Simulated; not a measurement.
**Ligand exchange: CHFO + C2H6MgO → CH2O2 + C2H5FMg**

Species: CHFO (formyl fluoride) `O=CF`, singlet; C2H6MgO `C[CH2][Mg][OH]`, singlet; CH2O2 `O=CO`, singlet; C2H5FMg `C[CH2][Mg][F]`, singlet. The partners trade F for OH: C–F and Mg–OH bonds give way to C–OH and Mg–F.

Shapes, held fixed at every level: PBE0-D4/def2-TZVP. Flexible molecules stand in one conformer, not always the lowest. Programs: an electronic-structure code. The zero-point and thermal change to 298 K, harmonic and unscaled (PBE0-D4/def2-TZVP), is +5.0 kJ/mol.

```json
{"level": "HF/def2-SVP", "kind": "Hartree–Fock", "ΔH(298 K) (kJ/mol)": "-94.4", "less CCSD(T)/def2-TZVPP": "-10.8"}
{"level": "SPW92/def2-TZVPP", "kind": "LDA", "ΔH(298 K) (kJ/mol)": "-89.0", "less CCSD(T)/def2-TZVPP": "-5.4"}
{"level": "r2SCAN0-D4/def2-TZVPP", "kind": "global hybrid", "ΔH(298 K) (kJ/mol)": "-87.5", "less CCSD(T)/def2-TZVPP": "-3.9"}
{"level": "wB97X-V/def2-TZVPP", "kind": "range-separated hybrid", "ΔH(298 K) (kJ/mol)": "-86.2", "less CCSD(T)/def2-TZVPP": "-2.6"}
{"level": "CCSD(T)/def2-SVP", "kind": "coupled cluster or CI", "ΔH(298 K) (kJ/mol)": "-93.3", "less CCSD(T)/def2-TZVPP": "-9.7"}
{"level": "CCSD/def2-TZVPP", "kind": "coupled cluster or CI", "ΔH(298 K) (kJ/mol)": "-83.4", "less CCSD(T)/def2-TZVPP": "+0.2"}
{"level": "CCSD(T)/def2-TZVPP", "kind": "coupled cluster or CI", "ΔH(298 K) (kJ/mol)": "-83.6", "less CCSD(T)/def2-TZVPP": "0.0"}
```

The highest level, CCSD(T)/def2-TZVPP, gives ΔH(298 K) = -83.6 kJ/mol; the levels span -94.4 to -83.4. The column of differences is taken from that level and isn't an error. No measured value is set beside it here. Outer-core shells of Mg are correlated in most correlated rows, in sets that cover them unevenly.

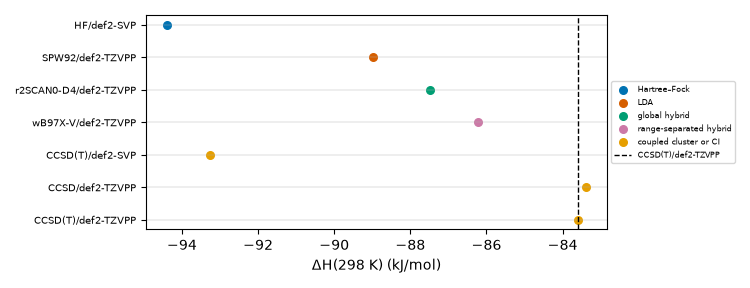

The values of the table, level by level.

Timing: 24 timed runs behind this (inputs of 4 to 10 atoms) took 0.3 s to 1.8 min of wall time each (median 3.4 s), on 2 to 4 threads of AMD EPYC or Arm Neoverse V1 (where recorded). For example: CCSD(T)/def2-SVP single point (4 runs), 0.3 to 4.8 s each; r2SCAN0-D4/def2-TZVPP single point (4 runs), 0.95 to 3.8 s each; CCSD(T)/def2-TZVPP single point (4 runs), 1.4 to 87 s each; PBE0-D4/def2-TZVP vibrational analysis (4 runs), 5.5 s to 1.8 min each. The times give a sense of scale, and aren't a controlled comparison. Some hosts were shared, so the times are rough. The program was a development build.
